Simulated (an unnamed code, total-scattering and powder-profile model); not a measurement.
# Reading a pair distribution function

The sample is crystalline CaCr2. Simulated PDF in the usual small-box form: Gaussian pair peaks weighted by bi bj/⟨b⟩² (atomic numbers for X-rays), the baseline −4πρ₀r, resolution damping and a Fourier cut at Qmax. Settings: X-ray weights (bi = Z), Uiso Cr 0.0045, Ca 0.004 Å², Qmax 20 Å⁻¹, Qdamp 0.06 Å⁻¹, Qbroad 0 Å⁻¹, δ₂ 2.5 Å², r up to 20.0 Å.

r in Å, G in Å⁻²: 0.90 -0.6, 1.00 -0.9, 1.10 -0.8, 1.20 -0.8, 1.30 -1.2, 1.40 -1.1, 1.50 -1.0, 1.60 -1.4, 1.70 -1.3, 1.80 -1.1, 1.90 -1.6, 2.00 -1.7, 2.10 -1.2, 2.20 -1.9, 2.30 -2.1, 2.40 0.2, 2.50 2.4, 2.60 2.6, 2.70 2.8, 2.80 3.2, 2.90 3.2, 3.00 3.3, 3.10 2.6, 3.20 -0.3, 3.30 -2.7, 3.40 -2.2, 3.50 -1.3, 3.60 -2.3, 3.70 -2.6, 3.80 -0.3, 3.90 1.9, 4.00 0.2, 4.10 -2.7, 4.20 -1.4, 4.30 2.1, 4.40 1.7, 4.50 -1.7, 4.60 -3.4, 4.70 -3.5, 4.80 -2.0, 4.90 1.8, 5.00 4.3, 5.10 3.6, 5.20 3.6, 5.30 4.6, 5.40 2.8, 5.50 -0.3, 5.60 -1.1, 5.70 -1.2, 5.80 -1.4, 5.90 -0.4, 6.00 -0.4, 6.10 -2.5, 6.20 -4.1, 6.30 -4.3, 6.40 -4.2, 6.50 -2.4, 6.60 0.8, 6.70 3.3, 6.80 4.7, 6.90 3.9, 7.00 -0.5, 7.10 -3.7, 7.20 -1.3, 7.30 3.7, 7.40 5.5, 7.50 3.4, 7.60 -0.4, 7.70 -2.4, 7.80 -1.2, 7.90 0.2, 8.00 0.3, 8.10 1.4, 8.20 2.2, 8.30 -0.8, 8.40 -4.3, 8.50 -3.9, 8.60 -1.8, 8.70 -1.5, 8.80 -2.4, 8.90 -3.2, 9.00 -1.6, 9.10 3.1, 9.20 5.6, 9.30 3.0, 9.40 0.9, 9.50 2.2, 9.60 2.2, 9.70 -0.6, 9.80 -2.2, 9.90 -1.9, 10.00 -0.5, 10.10 1.5, 10.20 2.1, 10.30 0.0, 10.40 -0.7, 10.50 1.2, 10.60 0.6, 10.70 -3.6, 10.80 -5.6, 10.90 -2.3, 11.00 1.9, 11.10 2.6, 11.20 0.6, 11.30 -0.3, 11.40 0.4, 11.50 0.4, 11.60 -0.5, 11.70 0.3, 11.80 2.7

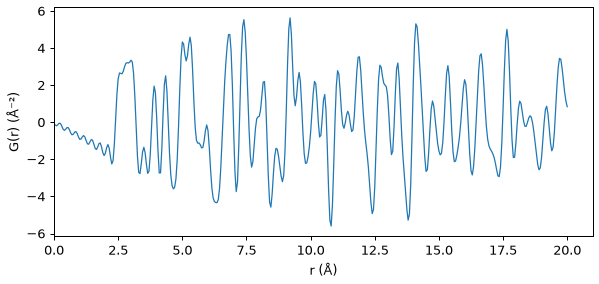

**Question.** Assign the peaks at low r and give the coordination.

| maximum (Å) | G (Å⁻²) | heaviest pairs near it |
| --- | --- | --- |
| 3.01 | 3.4 | Cr–Ca 2.804 to 3.060 Å, 6 per Cr on average |
| 3.50 | -1.3 | Cr–Cr 3.500 Å, 1 per Cr on average |
| 3.91 | 2.0 | Cr–Cr 3.910 Å, 6 per Cr on average |

Weights bi bj/⟨b⟩² an atom pair: Cr–Cr 1.12, Cr–Ca 0.93, Ca–Ca 0.78.

Further pairs under 3.3 Å, not among the heaviest above: Cr–Cr 2.496 Å, 1 per Cr; Cr–Cr 2.560 Å, 3 per Cr; Ca–Ca 2.998 Å, 2 per Ca.

Some elements scatter nearly alike (Cr and Ca), so their split among the neighbours comes from the model, not from G(r).

Below the shortest distance G follows −4πρ₀r with ρ₀ = 0.0611 Å⁻³, a slope of -0.768 Å⁻³. The cut at Qmax adds ripples of period 2π/Qmax = 0.31 Å.

The structure:

Space group P6_3/mmc (no. 194), a = 4.3486 Å, c = 5.9953 Å.

```csv
site,atom,x,y,z
4f,Cr,2/3,1/3,0.0419
2b,Ca,0,0,1/4
```

The structure is made up (other elements in a known structure type) and was relaxed with DFT (PBEsol) in that symmetry; it need not be stable.

Cost of the run (unnamed code, cell relaxation, PBEsol, spin-polarised, CaCr2, 6 atoms, k-mesh 7×7×4, cutoff 420 eV): 38 s of wall time on 4 threads of Arm Neoverse V2, shared host.

[Logs are printed without paths, hosts, clocks, repeated set-up lines and the standing remarks that a program may print on its own settings, such as how far it seeks lower states.]

[A formula made up here can match a known compound.]
